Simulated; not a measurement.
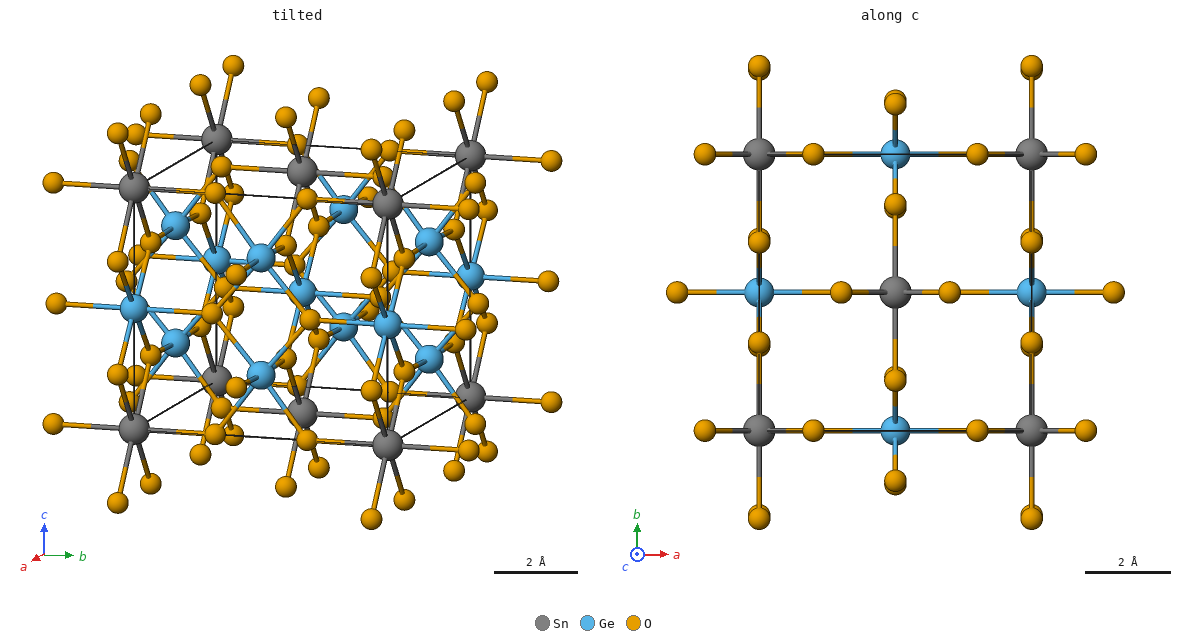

The image is a ball-and-stick drawing of a crystal, viewed slightly off an axis and along the c axis. One conventional unit cell is framed, with atoms on its boundary repeated. Some atoms of the next cells are drawn as well.

SnGe3O8, space group Cmmm (No. 65), a = 6.419 Å, b = 6.512 Å, c = 5.993 Å, α = 90.00°, β = 90.00°, γ = 90.00°. The initial geometry was a structure type filled with these elements by a generator (whether the compound takes this form wasn't checked). Earlier steps of the study, as a rule a relaxation of our own, may have changed the cell and positions, so they can lie some per cent off the listed ones. It was the input of a calculation with the program.

This one geometry was computed with an electronic-structure code (DFT, plane waves, PAW) at three levels of theory: PBE, r2SCAN and LDA.

Which level gives the highest pressure at this volume, and what does that say about its equilibrium volume?

Answer. Highest: PBE (0.0 GPa), which points to the largest equilibrium volume. Lowest, with the smallest volume: LDA (-12.8 GPa). Levels within 0.5 GPa of each other can't be told apart.

How does the band gap change with the level of theory?

Answer. LDA: a gap of 0.76 eV, direct; PBE: a gap of 0.88 eV, direct; r2SCAN: a gap of 1.53 eV, direct.

Collect the results in a table.

Answer.
| level | cutoff (eV) | k-mesh of the run's cell | gap (eV) | pressure (GPa) |
| --- | --- | --- | --- | --- |
| PBE | 420 | 6×6×6 | 0.88 | 0.0 |
| r2SCAN | 500 | 6×6×6 | 1.53 | -9.8 |
| LDA | 420 | 6×6×6 | 0.76 | -12.8 |

Gaps are taken on the k-mesh, the band path or extra points of each run.

Wall times with 12 atoms in the input: LDA single point, 3.4 min; PBE single point, 4.4 min; r2SCAN single point, 5.7 min. They ran on one thread of Intel Xeon at 2.5 GHz (Skylake/Cascade Lake). Launch command: `dft run input.yaml --threads 1 --pin off --max-ram 2560MiB --backend cpu --events-out ev --progress --plain --runs-dir out`. Each time covers all that its run computed. The hosts were shared, and the program was a development build.
